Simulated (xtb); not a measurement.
Run report: SiP₂H₆Cl₄, frequency calculation (part 2 of 2)

The same run, continued: SiP₂H₆Cl₄ (trans-Si(PH3)2Cl4); GFN2-xTB (xtb 6.7.1). The geometry was optimised with GFN2-xTB.

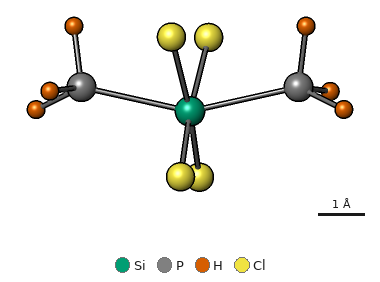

Fig. 1: The structure as given in the input (ball-and-stick view, seen on its broad side).

### Output, continued
```
 ---------------------------------------------------------------------------
     #   Z sym  total        # sym  WBO       # sym  WBO       # sym  WBO
 ---------------------------------------------------------------------------
     1  14 Si   4.125 --    11 Cl   0.874    13 Cl   0.874    12 Cl   0.629
                            10 Cl   0.628     2 P    0.486     6 P    0.486
     2  15 P    3.729 --     3 H    0.943     4 H    0.941     5 H    0.918
                             1 Si   0.486    10 Cl   0.236
     3   1 H    0.991 --     2 P    0.943
     4   1 H    0.993 --     2 P    0.941
     5   1 H    0.994 --     2 P    0.918
     6  15 P    3.728 --     7 H    0.943     8 H    0.941     9 H    0.918
Molecule has the following symmetry elements: (C2)
It seems to be the C2 point group
                             1 Si   0.486    12 Cl   0.236
     7   1 H    0.991 --     6 P    0.943
     8   1 H    0.993 --     6 P    0.941
     9   1 H    0.994 --     6 P    0.918
    10  17 Cl   1.095 --     1 Si   0.628     2 P    0.236
    11  17 Cl   1.134 --     1 Si   0.874
    12  17 Cl   1.095 --     1 Si   0.629     6 P    0.236
    13  17 Cl   1.134 --     1 Si   0.874
 ---------------------------------------------------------------------------

Topologies differ in total number of bonds
Writing topology from bond orders to xtbtopo.mol

molecular dipole:
                 x           y           z       tot (Debye)
 q only:        0.185       0.233      -0.004
   full:        0.231       0.291      -0.004       0.946
molecular quadrupole (traceless):
                xx          xy          yy          xz          yz          zz
 q only:      -12.352       0.275     -12.192      -0.695       1.029      24.543
  q+dip:      -14.185       0.145     -14.084      -0.767       1.161      28.269
   full:      -13.856       0.330     -13.685      -0.170       0.671      27.541

           -------------------------------------------------
          |               Frequency Printout                |
           -------------------------------------------------
 projected vibrational frequencies (cm⁻¹)
eigval :       -0.00    -0.00    -0.00    -0.00     0.00     0.00
eigval :       48.83    59.17    63.89    92.65   103.69   121.88
eigval :      122.37   179.30   180.05   192.29   201.18   222.07
eigval :      222.99   247.62   289.98   333.05   338.20   364.73
eigval :      371.59   398.43   405.60   993.57   995.81  1067.81
eigval :     1068.32  1080.50  1081.14  2281.53  2281.68  2430.68
eigval :     2432.45  2464.66  2466.41
 reduced masses (amu)
   1: 31.24   2: 33.04   3: 32.72   4: 32.42   5: 32.24   6: 32.00   7: 27.27   8: 34.37
   9: 27.52  10: 31.69  11: 30.87  12: 28.31  13: 28.12  14: 26.70  15: 27.90  16: 34.71
  17: 34.32  18:  9.44  19:  8.10  20: 27.44  21: 33.32  22:  7.01  23: 10.30  24: 15.49
  25:  6.22  26: 26.13  27: 19.55  28:  3.92  29:  3.77  30:  1.57  31:  1.58  32:  1.53
  33:  1.53  34:  1.81  35:  1.81  36:  1.83  37:  1.82  38:  2.03  39:  2.02
 IR intensities (km·mol⁻¹)
   1:  0.06   2:  0.04   3:  0.04   4:  0.04   5:  0.00   6:  0.03   7:  1.05   8:  0.09
   9:  1.03  10:  0.88  11:  0.93  12:  7.12  13:  1.40  14:  6.01  15:  9.14  16:  4.97
  17: 19.86  18:  6.36  19:  9.31  20:343.88  21:  4.03  22:  0.04  23:  0.74  24:  8.63
  25:  1.59  26: 87.70  27: 76.28  28:174.28  29:  7.71  30: 69.74  31: 17.38  32:  4.21
  33: 12.36  34:118.43  35:213.19  36:  5.83  37:108.59  38: 50.45  39: 98.41
 Raman intensities (Ä⁴*amu⁻¹)
   1:  0.00   2:  0.00   3:  0.00   4:  0.00   5:  0.00   6:  0.00   7:  0.00   8:  0.00
   9:  0.00  10:  0.00  11:  0.00  12:  0.00  13:  0.00  14:  0.00  15:  0.00  16:  0.00
  17:  0.00  18:  0.00  19:  0.00  20:  0.00  21:  0.00  22:  0.00  23:  0.00  24:  0.00
  25:  0.00  26:  0.00  27:  0.00  28:  0.00  29:  0.00  30:  0.00  31:  0.00  32:  0.00
  33:  0.00  34:  0.00  35:  0.00  36:  0.00  37:  0.00  38:  0.00  39:  0.00
 output can be read by thermo (or use thermo option).
 writing <g98.out> molden fake output.
 recommended (thermochemical) frequency scaling factor: 1.0
           -------------------------------------------------
          |             Thermodynamic Functions             |
           -------------------------------------------------

c2  symmetry found (for desy threshold:  0.10E+00) used in thermo

          ...................................................
          :                      SETUP                      :
          :.................................................:
          :  # frequencies                          33      :
          :  # imaginary freq.                       0      :
          :  linear?                             false      :
          :  only rotor calc.                    false      :
          :  symmetry                               c2      :
          :  rotational number                       2      :
          :  scaling factor                  1.0000000      :
          :  rotor cutoff                   50.0000000 cm⁻¹ :
          :  imag. cutoff                  -20.0000000 cm⁻¹ :
          :.................................................:

    mode    ω/cm⁻¹     T·S(HO)/kcal·mol⁻¹    T·S(FR)/kcal·mol⁻¹   T·S(vib)
   ------------------------------------------------------------------------
       1     48.83    -1.45023 ( 47.64%)    -1.06341 ( 52.36%)    -1.24769
       2     59.17    -1.33711 ( 66.23%)    -1.00655 ( 33.77%)    -1.22548
       3     63.89    -1.29193 ( 72.73%)    -0.98381 ( 27.27%)    -1.20789
       4     92.65    -1.07431 ( 92.18%)    -0.87374 (  7.82%)    -1.05863
       5    103.69    -1.00884 ( 94.87%)    -0.84040 (  5.13%)    -1.00020
       6    121.88    -0.91544 ( 97.25%)    -0.79255 (  2.75%)    -0.91206
       7    122.37    -0.91313 ( 97.29%)    -0.79136 (  2.71%)    -0.90983
       8    179.30    -0.69638 ( 99.40%)    -0.67820 (  0.60%)    -0.69627
       9    180.05    -0.69407 ( 99.41%)    -0.67697 (  0.59%)    -0.69397
      10    192.29    -0.65760 ( 99.54%)    -0.65748 (  0.46%)    -0.65760
      11    201.18    -0.63275 ( 99.62%)    -0.64409 (  0.38%)    -0.63279
      12    222.07    -0.57905 ( 99.74%)    -0.61483 (  0.26%)    -0.57915
      13    222.99    -0.57683 ( 99.75%)    -0.61361 (  0.25%)    -0.57692
      14    247.62    -0.52100 ( 99.83%)    -0.58257 (  0.17%)    -0.52110
      15    289.98    -0.43949 ( 99.91%)    -0.53579 (  0.09%)    -0.43958
   ------------------------------------------------------------------------

   temp. (K)  partition function   enthalpy   heat capacity  entropy
                                   cal/mol     cal/K/mol   cal/K/mol   J/K/mol
 298.15  VIB  0.285E+06             7439.132     38.078     48.476
         ROT  0.754E+06              888.752      2.981     29.875
         INT  0.215E+12             8327.885     41.058     78.351
         TR   0.355E+28             1481.254      4.968     42.282
         TOT                        9809.1387    46.0266   120.6333   504.7296

       T/K    H(0)-H(T)+PV         H(T)/Eh          T*S/Eh         G(T)/Eh
   ------------------------------------------------------------------------
    298.15    0.156319E-01    0.730511E-01    0.573168E-01    0.157344E-01
   ------------------------------------------------------------------------

         :::::::::::::::::::::::::::::::::::::::::::::::::::::
         ::                  THERMODYNAMIC                  ::
         :::::::::::::::::::::::::::::::::::::::::::::::::::::
         :: total free energy         -28.091565933507 Eh   ::
         ::.................................................::
         :: total energy              -28.107300298327 Eh   ::
         :: zero point energy           0.057419264234 Eh   ::
         :: G(RRHO) w/o ZPVE           -0.041684899414 Eh   ::
         :: G(RRHO) contrib.            0.015734364820 Eh   ::
         :::::::::::::::::::::::::::::::::::::::::::::::::::::

           -------------------------------------------------
          | TOTAL ENERGY              -28.107300298327 Eh   |
          | TOTAL ENTHALPY            -28.034249176601 Eh   |
          | TOTAL FREE ENERGY         -28.091565933507 Eh   |
          | GRADIENT NORM               0.000025087375 Eh/α |
          | HOMO-LUMO GAP               4.322840979830 eV   |
           -------------------------------------------------

------------------------------------------------------------------------
------------------------------------------------------------------------
 total:
 *  cpu-time:     0 d,  0 h,  0 min,  1.275 sec
 * ratio c/w:     0.999 speedup
 SCF:
 *  cpu-time:     0 d,  0 h,  0 min,  0.022 sec
 * ratio c/w:     1.000 speedup
 analytical hessian:
 *  cpu-time:     0 d,  0 h,  0 min,  1.240 sec
 * ratio c/w:     0.999 speedup
```

### Standard error
```
normal termination of xtb
```

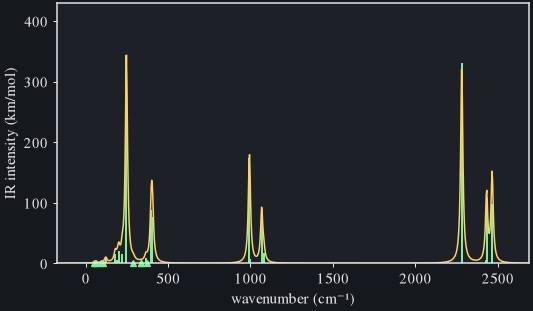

Fig. 2: Harmonic infrared spectrum, unscaled: sticks (degenerate modes added up, dark ones marked on the axis) with a Lorentzian envelope of 16 cm⁻¹ full width, scaled to the tallest stick. 33 modes from 49 to 2466 cm⁻¹, none imaginary. The strongest line is at 248 cm⁻¹ (344 km/mol).

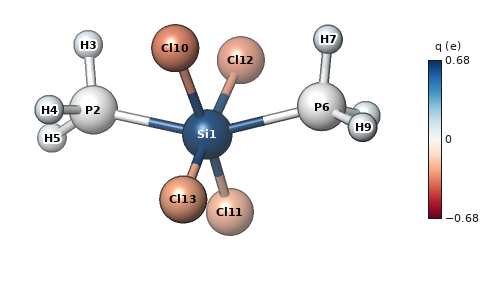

Fig. 3: Mulliken charges, as the colour of each atom (ball-and-stick view, seen at a tilt; atoms are numbered from 1 in the order of the input). By element: Si +0.65, P +0.01, H +0.07 to +0.09 and Cl −0.32 to −0.26 e.

This output came from the following input.

### Input (mol.xyz)
```
13

Si    -0.29324    -0.36864     0.00489
P      0.03519     0.08070     2.39268
H      0.67506     1.28187     2.56963
H      0.95550    -0.76027     2.97326
H     -0.84848     0.16720     3.46686
P      0.03993     0.01410    -2.39404
H      1.06280     0.90627    -2.59728
H     -0.99419     0.71084    -2.97410
H      0.31194    -0.84431    -3.45767
Cl     1.90411    -0.03334     0.25554
Cl    -2.38999    -0.54715    -0.04370
Cl    -0.47302     1.84229    -0.27936
Cl     0.01437    -2.44957     0.08330
```

### File xcontrol
```
$symmetry
   desy=0.1
$end
```

Run as:
```bash
xtb mol.xyz --hess -I xcontrol > xtb.out 2> xtb.err
```

### Results in brief

| quantity | value |
| --- | --- |
| outcome | converged |
| electrons treated | 48 |
| total energy | −28.107300 hartree |
| dispersion energy | −0.018670 hartree |
| basis functions | 76 |
| HOMO | −11.23 eV |
| LUMO | −6.90 eV |
| zero-point energy | 0.057419 hartree |
| dipole moment | 0.94 D |
| wavenumbers, lowest and highest | 49 and 2466 cm⁻¹ |
| hardware | 1 thread of Intel Xeon (Sapphire Rapids), 16 GiB of memory available, shared host |
| wall time | 1.3 s |
| peak memory | 0.073 GiB |

### Remarks

Settings noted for this run: method = gfn2-xtb; task = frequencies; x = {"symmetry_threshold": 0.1}; geo = {"prev": "A"}.
